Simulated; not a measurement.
# Where the states of glassy 77SiO₂-13Al₂O₃-5Na₂O-5K₂O (mol %) lie

Glassy 77SiO₂-13Al₂O₃-5Na₂O-5K₂O (mol %). The cell has 127 atoms. It was melted and quenched with a classical force field, then relaxed with the functional used here. Computed with r²SCAN (a plane-wave cutoff of 500 eV and the Γ point alone). The curves show what each element contributes.

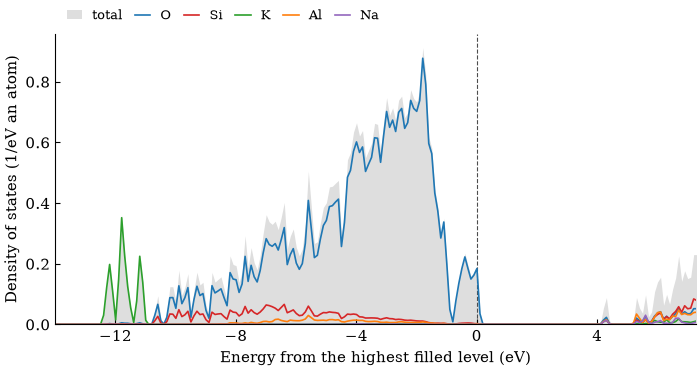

Filled and empty levels are 4.3 eV apart. Only the Γ point was run; other k-points may narrow this a little. The uppermost 1.5 eV of filled states are almost all O p. The coloured curves come from projections on atomic orbitals, which miss part of the empty states. The lone peak at 4.3 eV is a single level: the Γ point catches only the bottom of that band, and more k-points would fill the empty stretch above it. r²SCAN as a rule gives too small a gap. This cell is one sample of the disorder; single levels at the edges of the gap, and with them its width, differ from sample to sample.

Run time: 2.6 min on 4 threads of Arm Neoverse N1, shared host (SCF and DOS, r2SCAN, K4Na4Al10Si30O79, 127 atoms, k-mesh 1×1×1, cutoff 500 eV).
